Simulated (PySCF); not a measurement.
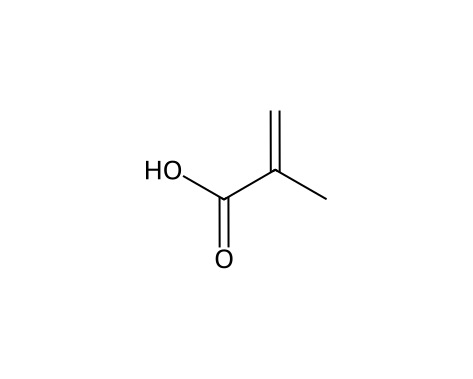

Simulated data, not a measurement (program: PySCF).

Skeletal drawing of a molecule.

> Give its SMILES.

C=C(C)C(=O)O

> What is the molecular formula?

C4H6O2.

The PBE0-D3(BJ)/def2-SVP geometry optimisation behind this (12 atoms in its input) took 39 s (wall time) on one thread (processor not recorded).
